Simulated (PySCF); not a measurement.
NMR shielding calculation of C$_{6}$H$_{5}$FO

C$_{6}$H$_{5}$FO, computed with common gauge origin BLYP/def2-SVP NMR shielding, non-relativistic, gas phase (PySCF 2.14.0).

Some settings of this run were made unusual or wrong on purpose. The geometry comes from this level: GFN2-xTB. Figures and captions count atoms from 1; the log counts them from 0 in places.

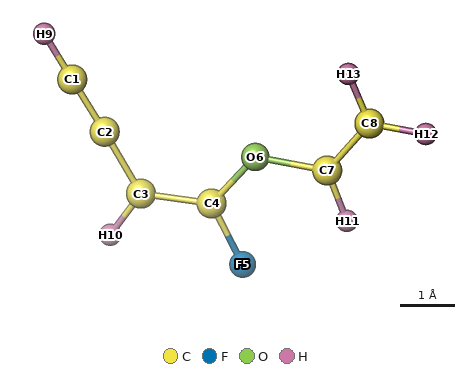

Fig. 1: The structure as given in the input (ball-and-stick view, seen at a tilt; atoms are numbered from 1 in the order of the input).

Input file
```
{"job": {"kind": "nmr", "xc": "BLYP", "basis": "def2-SVP", "pop": true, "gauge": [2, 0, 0], "scf": {"max_cycle": 52}}, "charge": 0, "multiplicity": 1}
C     -2.092623     2.490859    -0.378877
C     -2.000590     1.322138    -0.118299
C     -1.927690    -0.046788     0.191223
C     -0.776901    -0.725789     0.208171
F     -0.788178    -2.042225     0.515752
O      0.417578    -0.201950    -0.059597
C      1.557917    -0.957032    -0.024126
C      2.732213    -0.411124    -0.289960
H     -2.167656     3.511364    -0.607439
H     -2.843676    -0.566144     0.424354
H      1.439815    -2.002728     0.228830
H      3.627643    -1.001021    -0.262894
H      2.817759     0.630928    -0.538110
```

The first line tells a small driver script what to run in PySCF; the rest is the geometry in Å.

Machine: 1 CPU thread, shared host.

Launched with:
```bash
OMP_NUM_THREADS=1 python <driver script> task.json out
```

The program's output
```
final grid: 116920 points
cycle   1  E = -405.9845879309  dE =  1.204e+00  |g| = 9.003e-01  |ddm| = 4.409e+00
cycle   2  E = -405.4620076417  dE =  5.226e-01  |g| = 1.697e+00  |ddm| = 2.547e+00
cycle   3  E = -406.1121479311  dE = -6.501e-01  |g| = 4.235e-01  |ddm| = 1.927e+00
cycle   4  E = -406.1584507217  dE = -4.630e-02  |g| = 1.813e-01  |ddm| = 6.257e-01
cycle   5  E = -406.1647505576  dE = -6.300e-03  |g| = 8.996e-02  |ddm| = 2.033e-01
cycle   6  E = -406.1663525780  dE = -1.602e-03  |g| = 4.187e-02  |ddm| = 1.049e-01
cycle   7  E = -406.1667673066  dE = -4.147e-04  |g| = 6.358e-03  |ddm| = 4.160e-02
cycle   8  E = -406.1667734042  dE = -6.098e-06  |g| = 3.449e-03  |ddm| = 7.571e-03
cycle   9  E = -406.1667762756  dE = -2.871e-06  |g| = 6.535e-04  |ddm| = 4.060e-03
cycle  10  E = -406.1667763629  dE = -8.735e-08  |g| = 3.180e-04  |ddm| = 8.513e-04
cycle  11  E = -406.1667763831  dE = -2.019e-08  |g| = 1.347e-04  |ddm| = 3.940e-04
cycle  12  E = -406.1667763876  dE = -4.448e-09  |g| = 3.219e-05  |ddm| = 1.638e-04
cycle  13  E = -406.1667763877  dE = -1.328e-10  |g| = 2.170e-05  |ddm| = 4.862e-05
converged SCF energy = -406.1667763877

GIAO shielding tensors (ppm)
atom      isotropic    diamagn.    paramagn.     s11        s22        s33       span
  0 C       88.782     231.259    -142.477     26.137     29.508    210.701    184.564
  1 C      164.001     373.058    -209.057    105.173    109.730    277.101    171.928
  2 C      145.344     291.671    -146.327     73.872    175.231    186.929    113.058
  3 C       69.557     465.112    -395.555    -27.678    111.846    124.502    152.180
  4 F      276.809     478.615    -201.806    183.207    305.694    341.525    158.318
  5 O      226.646     649.221    -422.575    130.788    205.278    343.872    213.084
  6 C      114.592     460.801    -346.210     25.797    112.629    205.349    179.552
  7 C      137.641     395.347    -257.706     57.326    129.648    225.949    168.623
  8 H      -33.581    -134.923     101.342   -110.563    -69.203     79.022    189.585
  9 H      -39.673    -196.124     156.451   -128.082    -62.662     71.725    199.807
 10 H       50.242      87.951     -37.709      2.794     54.858     93.075     90.280
 11 H       33.689      40.659      -6.971     18.725     34.156     48.185     29.460
 12 H       59.909     125.325     -65.416     47.137     61.562     71.027     23.890
```

What the run reported

```csv
quantity,value
outcome,converged
total energy,−406.166776 hartree
HOMO,−5.01 eV
LUMO,−1.22 eV
dipole moment,1.37 D
"isotropic shielding, C",69.6 to 164.0 ppm
"isotropic shielding, F",276.8 ppm
"isotropic shielding, O",226.6 ppm
"isotropic shielding, H",−39.7 to 59.9 ppm
wall time,21 s
peak memory,0.48 GiB
```

Diagnosis

Some settings of this run were drawn to be unusual or wrong; see gauge = [2, 0, 0]. It converged; results that depend on the unusual settings are not reference values.

Hardware: one thread of Intel Xeon 6975P-C. The machine was shared with other jobs.
